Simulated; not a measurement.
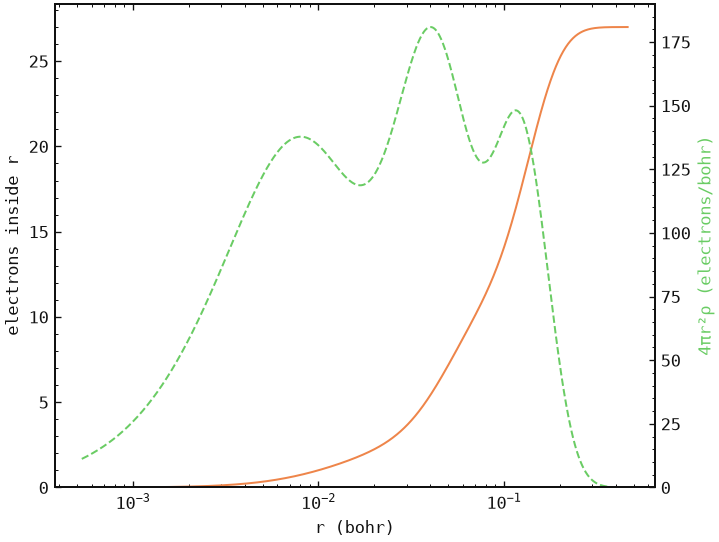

The Am⁶⁸⁺ ion; electrons: [Ar] 3d9 (high spin). The calculation used the in-house radial solver at this level: scalar-relativistic Kohn-Sham, r2SCAN, spin-polarised, spherical densities, finite nucleus.

The plot shows the number of electrons inside radius r (solid) and the radial density 4πr²ρ (dashed).

> Describe it and give its main numbers.

The count levels off at 27 electrons. Half of them lie within 0.0960 bohr, 90 % within 0.185 bohr and 99 % within 0.264 bohr. The radial density has minima at 0.0168 and 0.0774 bohr, where the count stands at 1.9 and 11.1; these part the shells that the density resolves.

Timing: the run behind this took 0.19 s (wall time) on one thread (processor not recorded).
